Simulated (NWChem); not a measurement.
# SiNH2F: single-point calculation

- system: SiNH2F
- method: SVWN5/STO-3G, RKS (NWChem 7.3.0)

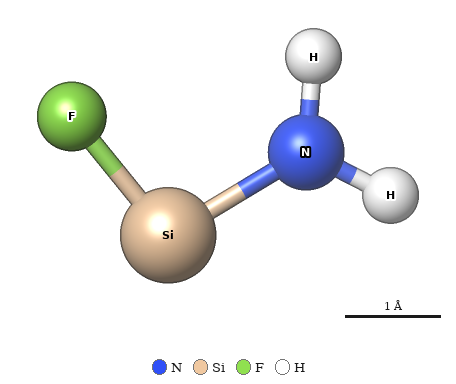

Fig. 1: The structure (ball-and-stick view, seen on its broad side). Bond lengths as drawn: F–Si 1.62 Å, H–N 1.01 Å and N–Si 1.70 Å.

Input
```
start mymol
memory 2200 mb

geometry noautosym nocenter noautoz
   N     2.233280   -0.834740   -2.598330
   Si    0.856790   -0.239700   -3.403420
   F     1.328520   -0.525910   -4.928820
   H     3.045700   -1.228270   -3.052150
   H     2.313010   -0.825570   -1.593340
end

basis spherical bse
   * library STO-3G
end

dft
   xc slater vwn_5
   mult 1
   grid fine
   convergence energy 1e-08
   iterations 100
   mulliken
   noprint "final vectors analysis"
end

task dft energy
```

Launch command:
```bash
nwchem mymol.nw > mymol.out
```

The program's output
```
Northwest Computational Chemistry Package (NWChem) 7.3.0
             --------------------------------------------------------

           Job information
           ---------------

    nwchem branch   = 7.3.0
    use scalapack   = T
    input           = mymol.nw
    prefix          = mymol.
    data base       = ./mymol.db
    status          = startup
    nproc           =        1

           Memory information
           ------------------

    heap     =     72089596 doubles =      550.0 Mbytes
    stack    =     72089601 doubles =      550.0 Mbytes
    global   =    144179200 doubles =     1100.0 Mbytes (distinct from heap & stack)
    total    =    288358397 doubles =     2200.0 Mbytes
    verify   = yes
    hardfail = no

           Directory information
           ---------------------

  0 permanent = .
  0 scratch   = .

                                NWChem Input Module
                                -------------------

 Scaling coordinates for geometry "geometry" by  1.889725989
 (inverse scale =  0.529177249)

                             Geometry "geometry" -> ""
                             -------------------------

 Output coordinates in angstroms (scale by  1.889725989 to convert to a.u.)

  No.       Tag          Charge          X              Y              Z
 ---- ---------------- ---------- -------------- -------------- --------------
    1 N                    7.0000     2.23328000    -0.83474000    -2.59833000
    2 Si                  14.0000     0.85679000    -0.23970000    -3.40342000
    3 F                    9.0000     1.32852000    -0.52591000    -4.92882000
    4 H                    1.0000     3.04570000    -1.22827000    -3.05215000
    5 H                    1.0000     2.31301000    -0.82557000    -1.59334000

      Atomic Mass
      -----------

      N                 14.003070
      Si                27.976930
      F                 18.998400
      H                  1.007825

 Effective nuclear repulsion energy (a.u.)     101.7765446165

            Nuclear Dipole moment (a.u.)
            ----------------------------
        X                 Y               Z
 ---------------- ---------------- ----------------
    84.9307298924   -30.2091785507  -217.0181356381

            XYZ format geometry
            -------------------
     5
 geometry
 N                     2.23328000    -0.83474000    -2.59833000
 Si                    0.85679000    -0.23970000    -3.40342000
 F                     1.32852000    -0.52591000    -4.92882000
 H                     3.04570000    -1.22827000    -3.05215000
 H                     2.31301000    -0.82557000    -1.59334000

 ==============================================================================
                                internuclear distances
 ------------------------------------------------------------------------------
       center one      |      center two      | atomic units |  angstroms
 ------------------------------------------------------------------------------
    2 Si               |   1 N                |     3.21640  |     1.70205
    3 F                |   2 Si               |     3.06537  |     1.62213
    4 H                |   1 N                |     1.90932  |     1.01037
    5 H                |   1 N                |     1.90520  |     1.00819
 ------------------------------------------------------------------------------
                         number of included internuclear distances:          4
 ==============================================================================

 ==============================================================================
                                 internuclear angles
 ------------------------------------------------------------------------------
        center 1       |       center 2       |       center 3       |  degrees
 ------------------------------------------------------------------------------
    2 Si               |   1 N                |   4 H                |   125.03
    2 Si               |   1 N                |   5 H                |   122.16
    4 H                |   1 N                |   5 H                |   112.81
    1 N                |   2 Si               |   3 F                |    98.51
 ------------------------------------------------------------------------------
                            number of included internuclear angles:          4
 ==============================================================================

 Summary of "ao basis" -> "" (spherical)
 ------------------------------------------------------------------------------
       Tag                 Description            Shells   Functions and Types
 ---------------- ------------------------------  ------  ---------------------
 *                           STO-3G                   on all atoms

                                 NWChem DFT Module
                                 -----------------

                      Basis "ao basis" -> "ao basis" (spherical)
                      -----
  [basis functions not shown]

 Summary of "ao basis" -> "ao basis" (spherical)
 ------------------------------------------------------------------------------
       Tag                 Description            Shells   Functions and Types
 ---------------- ------------------------------  ------  ---------------------
 N                           STO-3G                  3        5   2s1p
 Si                          STO-3G                  5        9   3s2p
 F                           STO-3G                  3        5   2s1p
 H                           STO-3G                  1        1   1s

 Summary of "ao basis" -> "ao basis" (spherical)
 ------------------------------------------------------------------------------
       Tag                 Description            Shells   Functions and Types
 ---------------- ------------------------------  ------  ---------------------
 N                           STO-3G                  3        5   2s1p
 Si                          STO-3G                  5        9   3s2p
 F                           STO-3G                  3        5   2s1p
 H                           STO-3G                  1        1   1s

  Caching 1-el integrals
  itol2e modified to match energy
  convergence criterion.
  tol_rho modified to match energy
  convergence criterion.

            General Information
            -------------------
          SCF calculation type: DFT
          Wavefunction type:  closed shell.
          No. of atoms     :     5
          No. of electrons :    32
           Alpha electrons :    16
            Beta electrons :    16
          Charge           :     0
          Spin multiplicity:     1
          Use of symmetry is: off; symmetry adaption is: off
          Maximum number of iterations: 100
          AO basis - number of functions:    21
                     number of shells:    13
          Convergence on energy requested:  1.00D-08
          Convergence on density requested:  1.00D-05
          Convergence on gradient requested:  5.00D-04

              XC Information
              --------------
                        Slater Exchange Functional  1.000 local
                      VWN V Correlation Functional  1.000 local

             Grid Information
             ----------------
          Grid used for XC integration:  fine
          Radial quadrature: Mura-Knowles
          Angular quadrature: Lebedev.
          Tag              B.-S. Rad. Rad. Pts. Rad. Cut. Ang. Pts.
          ---              ---------- --------- --------- ---------
          N                   0.65       70           6.0       590
          Si                  1.10      123           8.0       770
          F                   0.50       70           9.0       590
          H                   0.35       60           8.0       590
          Grid pruning is: on
          Number of quadrature shells:   383
          Spatial weights used:  Erf1

          Convergence Information
          -----------------------
          Convergence aids based upon iterative change in
          total energy or number of iterations.
          Levelshifting, if invoked, occurs when the
          HOMO/LUMO gap drops below (HL_TOL):  1.00D-02
          DIIS, if invoked, will attempt to extrapolate
          using up to (NFOCK): 10 stored Fock matrices.

                    Damping( 0%)  Levelshifting(0.5)       DIIS
                  --------------- ------------------- ---------------
          dE  on:    start            ASAP                start
          dE off:    2 iters        100 iters           100 iters

      Screening Tolerance Information
      -------------------------------
          Density screening/tol_rho:  1.00D-11
          AO Gaussian exp screening on grid/accAOfunc:  18
          CD Gaussian exp screening on grid/accCDfunc:  20
          XC Gaussian exp screening on grid/accXCfunc:  20
          Schwarz screening/accCoul:  1.00D-09

      Superposition of Atomic Density Guess
      -------------------------------------

 Sum of atomic energies:        -438.00177761

      Non-variational initial energy
      ------------------------------

 Total energy =    -438.055876
 1-e energy   =    -816.559424
 2-e energy   =     276.727004
 HOMO         =      -0.102536
 LUMO         =       0.238869

   Time after variat. SCF:      0.0

     ---------------------------------------------
      Total Density - Mulliken Population Analysis
     ---------------------------------------------

    Atom       Charge   Shell Charges
 -----------   ------   -------------------------------------------------------
    1 N    7     7.91   2.00  1.62  4.30
    2 Si  14    12.99   2.00  2.00  5.88  1.77  1.35
    3 F    9     9.62   2.00  1.95  5.67
    4 H    1     0.75   0.75
    5 H    1     0.74   0.74
   Time prior to 1st pass:      0.0

 Grid_pts file          = ./mymol.gridpts.0
 Record size in doubles =  12289        No. of grid_pts per rec  =   3070
 Max. records in memory =    107        Max. recs in file   = *********

           Memory utilization after 1st SCF pass:
           Heap Space remaining (MW):       37.22            37218764
          Stack Space remaining (MW):       72.09            72089308

   convergence    iter        energy       DeltaE   RMS-Dens  Diis-err    time
 ---------------- ----- ----------------- --------- --------- ---------  ------
 d= 0,ls=0.0,diis     1   -437.3311358705 -5.39D+02  1.50D-01  5.86D-01     0.2
 d= 0,ls=0.0,diis     2   -435.9266285747  1.40D+00  1.20D-01  1.08D+01     0.2
 d= 0,ls=0.0,diis     3   -437.3413221818 -1.41D+00  4.96D-02  7.15D-01     0.3
 d= 0,ls=0.0,diis     4   -437.4422736010 -1.01D-01  1.68D-02  8.05D-02     0.3
 d= 0,ls=0.0,diis     5   -437.4568398657 -1.46D-02  1.77D-03  1.22D-03     0.4
  Resetting Diis
 d= 0,ls=0.0,diis     6   -437.4570462251 -2.06D-04  3.06D-04  2.03D-05     0.4
 d= 0,ls=0.0,diis     7   -437.4570510360 -4.81D-06  2.44D-05  3.02D-08     0.5
 d= 0,ls=0.0,diis     8   -437.4570510238  1.23D-08  1.71D-05  1.01D-07     0.5
 d= 0,ls=0.0,diis     9   -437.4570510416 -1.78D-08  3.17D-06  1.03D-09     0.6
 d= 0,ls=0.0,diis    10   -437.4570510416 -5.57D-11  1.42D-06  7.96D-10     0.6

         Total DFT energy =     -437.457051041643
      One electron energy =     -816.179230764428
           Coulomb energy =      313.956237881444
    Exchange-Corr. energy =      -37.010602775132
 Nuclear repulsion energy =      101.776544616472

 Numeric. integr. density =       32.000000294183

     Total iterative time =      0.6s

     ---------------------------------------------
      Total Density - Mulliken Population Analysis
     ---------------------------------------------

    Atom       Charge   Shell Charges
 -----------   ------   -------------------------------------------------------
    1 N    7     7.57   1.99  1.52  4.05
    2 Si  14    13.61   2.00  1.99  5.86  1.79  1.96
    3 F    9     9.19   2.00  1.96  5.24
    4 H    1     0.82   0.82
    5 H    1     0.81   0.81

     -------------------------------------------
      Total Density - Lowdin Population Analysis
     -------------------------------------------

    Atom       Charge   Shell Charges
 -----------   ------   -------------------------------------------------------
    1 N    7     7.38   1.99  1.32  4.07
    2 Si  14    13.73   2.00  1.99  5.80  1.77  2.17
    3 F    9     9.14   2.00  1.90  5.24
    4 H    1     0.88   0.88
    5 H    1     0.87   0.87

 center of mass
 --------------
 x =   2.57637557 y =  -0.91364440 z =  -6.89735264

 moments of inertia (a.u.)
 ------------------
         203.489744170505          33.196350301230         -46.941197864028
          33.196350301230         265.836999928071          12.920486866972
         -46.941197864028          12.920486866972          91.641255121064

     Multipole analysis of the density
     ---------------------------------

     L   x y z        total         alpha         beta         nuclear
     -   - - -        -----         -----         ----         -------
     0   0 0 0     -0.000000    -16.000000    -16.000000     32.000000

     1   1 0 0      0.490773    -42.219978    -42.219978     84.930730
     1   0 1 0     -0.210647     14.999266     14.999266    -30.209179
     1   0 0 1      0.320158    108.669147    108.669147   -217.018136

     2   2 0 0    -12.038235   -141.185717   -141.185717    270.333199
     2   1 1 0     -0.962750     49.269451     49.269451    -99.501651
     2   1 0 1     -1.508072    273.070683    273.070683   -547.649439
     2   0 2 0    -14.259981    -25.630543    -25.630543     37.001105
     2   0 1 1      0.683301    -97.857308    -97.857308    196.397918
     2   0 0 2    -18.893022   -794.935550   -794.935550   1570.978079

 Task  times  cpu:        0.6s     wall:        0.6s
 Total times  cpu:        0.6s     wall:        0.6s
```

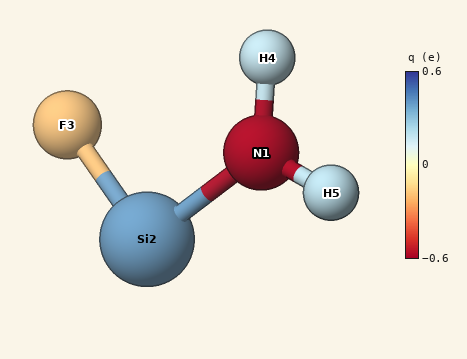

Fig. 2: Mulliken charges, as the colour of each atom (ball-and-stick view, seen at a tilt; atoms are numbered from 1 in the order of the input). By element: N −0.57, Si +0.39, F −0.19 and H +0.18 to +0.19 e.

Summary

| quantity | value |
| --- | --- |
| outcome | converged |
| total energy | −437.457051 hartree |
| basis functions | 21 |
| dipole moment | 1.58 D |
| hardware | 1 thread of Intel Xeon (Granite Rapids), 16 GiB of memory available, shared host |
| wall time | 1.2 s |
| peak memory | 0.11 GiB |
